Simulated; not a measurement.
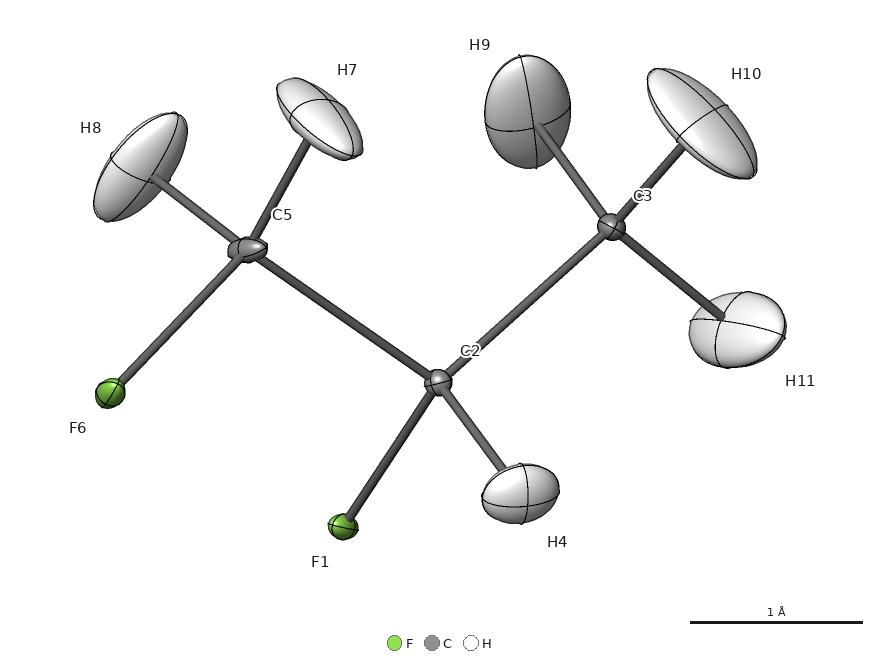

Displacement ellipsoids at the 50 % level, from the internal vibrations of the free molecule (harmonic, no overall translation or rotation; no half-axis is drawn under 0.075 Å). Vibrations computed with RKS PBE0-D4/def2-TZVP. Temperature: 400 K.

> Which atom has the largest mean-square displacement?

H9, with U_eq = 0.0407 Å².

> Does H9 move more along its bond or across it?

Across it: the root-mean-square amplitude is 0.093 Å along the bond and up to 0.296 Å across, since bending and torsion are softer than stretching.

List U_eq and the three principal root-mean-square amplitudes for each kind of atom.

```
atom  U_eq (Å²)   rms amplitudes (Å)
  F1     0.0034  0.031, 0.040, 0.087
  C2     0.0024  0.037, 0.051, 0.057
  C3     0.0031  0.041, 0.054, 0.068
  H4     0.0152  0.085, 0.126, 0.151
  C5     0.0046  0.037, 0.047, 0.100
  F6     0.0049  0.031, 0.053, 0.104
  H7     0.0323  0.084, 0.132, 0.269
  H8     0.0327  0.085, 0.135, 0.269
  H9     0.0407  0.089, 0.164, 0.296
 H10     0.0383  0.083, 0.178, 0.277
 H11     0.0375  0.086, 0.152, 0.286
```

Cost: the PBE0-D4/def2-TZVP vibrational analysis behind this (11 atoms in its input) needed 82 s (wall time) on 4 threads (processor not recorded). The program was a development build.
